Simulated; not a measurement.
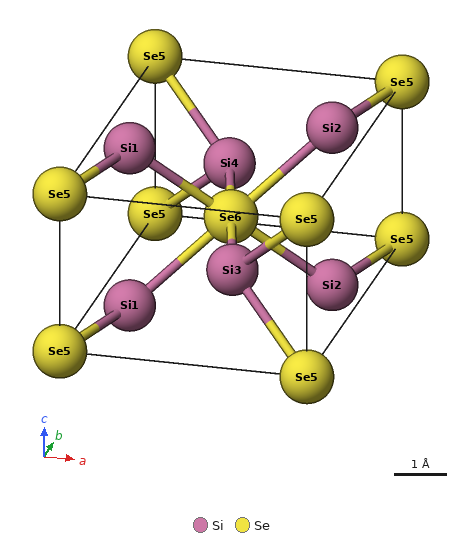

Figure 1. The input geometry (ball-and-stick view of the cell of the calculation, seen at an oblique angle; atoms are numbered from 1 in the order of the input). Near neighbours in the crystal (not all of them lie inside the picture): Si has 3 Se at 2.61 to 2.66 Å and 1 Si at 2.46 Å; Se has 6 Si at 2.61 to 2.66 Å.

## Run report: Si₂Se, single-point calculation

Si₂Se (Pnnm, 6 atoms in the cell), computed with DFT, PBE, plane waves, PAW, no spin polarisation.

The structure was made by swapping elements on the sites of another compound; it need not be a known phase. Figures and captions count atoms from 1; the log counts them from 0 in places.

**The program's output**
```
Engine: dft, aarch64-unknown-linux-gnu
Pseudopotentials: kind: paw
Pseudopotential: Si, paw, valence charge 4, recommended cutoff 420 eV (normal), Si.paw
Pseudopotential: Se, paw, valence charge 16, recommended cutoff 420 eV (normal), Se.paw
Functional definition: PBE
  parameter kappa = 0.804
  parameter beta = 0.06672455060314922
  exchange = pbe_x(kappa = kappa, mu = beta*pi^2/3)
  correlation = pbe_c(beta = beta)
Crystal: 6 atoms, lattice volume = 116.521 Å³
Basis set: ecut = 420 eV, 2285 PW (Γ), exchange–correlation on 72×96×48 points (8 copies of the dense FFT grid, shifted against one another)
Bands: 30, of which v1, the nominal top of the filled ones, is band 24 counted from 1 (23 counted from 0)
Symmetry: 8 space group operations
Space group: Pnnm (ITA 58), of the structure as read, at distance tolerance 4.9e-5 Å
k-points: 140 of 576
Non-local potential: Si, projectors of the file, l = 0: 2, l = 1: 2, l = 2: 2
Non-local potential: Se, projectors of the file, l = 0: 2, l = 1: 2, l = 2: 3, l = 3: 1
PAW form: soft (Blöchl's): semilocal exchange-correlation on the pseudo side does not see the compensation charge
PAW one-centre angular grid: Si, 110 points (default); XC on 64 Gauss nodes
PAW one-centre angular grid: Se, 590 points (default); XC on 64 Gauss nodes
Initial density: superposition of atomic densities (neutral atoms: chi_scale 0, normalization atom), corrected by the library's trained network
Initial wavefunctions: pseudopotential atomic-orbital guess
Functional: x = pbe(κ = 0.804, μ = 0.2195149727645171), c = pbe(β = 0.06672455060314922)
SCF iter   1: F=—  HF=-13478.095266 eV  |F-HF|=—  |Δ(HF+E_count)|=         —  Δρ=2.85e-3  dr2=1.04e-2  ethr=1.77e-3  ⟨swp⟩=5.8  Hψ=18451  notcnv=0
SCF iter   2: F=—  HF=-13478.094195 eV  |F-HF|=—  |Δ(HF+E_count)|=   1.07e-3  Δρ=1.65e-3  dr2=3.74e-3  ethr=2.17e-5  ⟨swp⟩=1.1  Hψ=5332  notcnv=0
SCF iter   3: F=—  HF=-13478.093751 eV  |F-HF|=—  |Δ(HF+E_count)|=   4.43e-4  Δρ=2.10e-4  dr2=3.93e-5  ethr=7.80e-6  ⟨swp⟩=2.0  Hψ=5709  notcnv=0
SCF iter   4: F=—  HF=-13478.093771 eV  |F-HF|=—  |Δ(HF+E_count)|=   1.95e-5  Δρ=9.43e-5  dr2=1.02e-5  ethr=8.19e-8  ⟨swp⟩=2.4  Hψ=7293  notcnv=0
SCF iter   5: F=—  HF=-13478.093772 eV  |F-HF|=—  |Δ(HF+E_count)|=   1.33e-6  Δρ=3.69e-5  dr2=2.12e-6  ethr=2.13e-8  ⟨swp⟩=2.0  Hψ=7376  notcnv=0
SCF iter   6: F=-13478.093772 eV  HF=-13478.093772 eV  |F-HF|=5.07e-8  |Δ(HF+E_count)|=   2.74e-8  Δρ=9.16e-6  dr2=8.96e-8  ethr=2.08e-10  ⟨swp⟩=5.6  Hψ=20123  notcnv=0
SCF 1 converged in 6 iterations: F = -13478.093772 eV  dr2 = 8.96e-8
  greatest PAW one-centre occupation: 1.000 electrons in one spin orbital (limit 2), on the Se atom at site 5 (counted from 0), in its partial waves of l = 2
SCF converged after 6 iterations
Free energy (F): -13478.093772 eV
Harris-Foulkes:  -13478.093772 eV  (|F-HF|=5.07e-8)
Internal energy: -13478.079641 eV  (E = F + TS)
E sigma→0 (E₀):  -13478.086707 eV
Entropy (-TS):   -0.014131 eV (-2.355 meV/atom)
Fermi energy:    8.904610 eV
--- Per-component energies (eV) ---
  E_band       = -720.808901
  E_kinetic    = 389.162957
  E_local      = -5601.530040  (includes V_loc(G=0)·N_el)
  E_nonlocal   = -1084.424736
  E_hartree    = 2765.177813
  E_xc         = -427.351700
  E_vxc        = -380.812871  (∫ρ·V_xc dr)
  E_paw        = -5872.911201  (= ΣΔE_a)
  E_vpaw       = 426.447144  (= ΣTr[D̂ρ^β])
  E_aug_tail   = -0.001138  (compensation charges beyond the density's cutoff)
  E_ewald      = -3646.201598
  E_smearing   = -0.014131  (= −TS)
  E_closure    = 0.000000  (closes the sum)
  Σ components = -13478.093772   (vs F -13478.093772, Δ=0.00e0)
--- Forces (eV/Å), atoms counted from 1 ---
  atom   1  Si    -0.00542729     0.00117412     0.00000000
  atom   2  Si     0.00542729    -0.00117412     0.00000000
  atom   3  Si    -0.00542729    -0.00117412     0.00000000
  atom   4  Si     0.00542729     0.00117412     0.00000000
  atom   5  Se    -0.00000000    -0.00000000     0.00000000
  atom   6  Se     0.00000000    -0.00000000     0.00000000
  max |Σ_I F_I| component: 1.39e-17 eV/Å
--- Stress (GPa, compression-positive) ---
       -0.027833      -0.000000      -0.000000
       -0.000000      -0.030278       0.000000
       -0.000000       0.000000       0.001832
  P = ⅓ Tr σ = -0.0188 GPa (-0.188 kbar)
--- Band table (eV; the first three rows and the last of 140) ---
  k-point 0: bands = ["-40.0120", "-40.0120", "-40.0030", "-40.0029", "-39.9807", "-39.9807", "-39.9363", "-39.9363", "-39.9362", "-39.9362", "-6.6902", "-5.9493", "-0.7232", "0.9872", "1.1642", "1.2377", "3.3626", "3.6679", "6.3161", "6.5208", "7.1789", "7.2753", "7.8816", "10.0247", "10.7516", "11.4619", "11.4663", "11.7646", "12.7138", "13.0226"]
  k-point 1: bands = ["-40.0120", "-40.0119", "-40.0030", "-40.0029", "-39.9807", "-39.9807", "-39.9364", "-39.9364", "-39.9360", "-39.9360", "-6.6212", "-5.8899", "-0.6380", "1.0034", "1.2455", "1.2515", "3.4366", "3.6973", "5.7798", "6.5920", "6.7379", "7.2564", "7.9513", "10.0139", "10.4952", "11.2290", "11.6675", "11.9498", "12.1728", "12.3285"]
  k-point 2: bands = ["-40.0119", "-40.0118", "-40.0029", "-40.0029", "-39.9809", "-39.9809", "-39.9366", "-39.9366", "-39.9354", "-39.9354", "-6.4194", "-5.7202", "-0.3841", "1.0031", "1.2278", "1.5116", "3.6526", "3.7596", "4.7922", "5.7704", "6.8212", "7.4278", "8.1307", "9.2022", "9.7600", "10.6398", "10.6708", "11.1293", "11.8227", "12.3501"]
  k-point 139: bands = ["-40.0114", "-40.0114", "-40.0029", "-40.0029", "-39.9817", "-39.9817", "-39.9373", "-39.9373", "-39.9327", "-39.9327", "-4.9560", "-4.9560", "0.6991", "0.6991", "1.0779", "1.0779", "2.6908", "2.6908", "4.7374", "4.7374", "6.0026", "6.0026", "8.0846", "8.0846", "8.1666", "8.1666", "11.1138", "11.1138", "12.8522", "12.8522"]
```

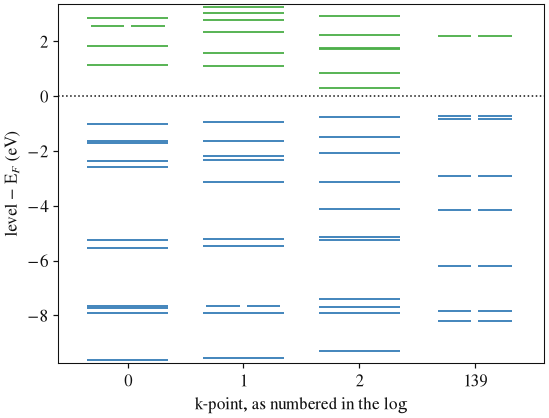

Figure 2. Kohn–Sham levels near the Fermi level (dotted) at the few k-points that the log prints; levels within 0.02 eV of each other stand side by side. The system is metallic on the full mesh.

This output came from the following input.

**Input**
```yaml
crystal:
  lattice:
    - [4.9498971844, 0.0, 0.0]
    - [0.0, 7.1329773062, 0.0]
    - [0.0, 0.0, 3.3001873236]
  atoms:
    - { symbol: Si, position: [0.1444682999, 0.3593124263, 0.0] }
    - { symbol: Si, position: [0.8555317001, 0.6406875737, 0.0] }
    - { symbol: Si, position: [0.6444682999, 0.1406875737, 0.5] }
    - { symbol: Si, position: [0.3555317001, 0.8593124263, 0.5] }
    - { symbol: Se, position: [0.0, 0.0, 0.0] }
    - { symbol: Se, position: [0.5, 0.5, 0.5] }
basis:
  ecutwfc: 420
kpoints:
  mp_grid: { grid: [8, 6, 12] }
hamiltonian:
  xc: pbe
scf:
  occupations: { method: gaussian, width: 0.1 }
  mixing: { preconditioner: kerker_dos }
output:
  forces: true
  eigenvalues: true
  stress: true
```

Launched with:
```bash
dft run input.yaml --threads 1 --pin off --max-ram 2560MiB --backend cpu --events-out ev --progress --plain --runs-dir out
```

**Key numbers**

| quantity | value |
| --- | --- |
| outcome | converged |
| space group (tolerance 0.01 Å) | Pnnm (58) |
| electrons treated | 48 |
| free energy | −13478.0938 eV |
| Fermi energy | 8.905 eV |
| gap on the k-point mesh | none (metallic) |
| pressure | −0.02 GPa |
| largest force (length of the vector) | 0.006 eV/Å |
| hardware | 1 thread of Arm Neoverse V1, 112 GiB of memory available, shared host |
| wall time | 30 s |
| peak memory | 0.59 GiB |

**Remarks**

Settings chosen away from the usual ones: scf.mixing.preconditioner set to kerker_dos.
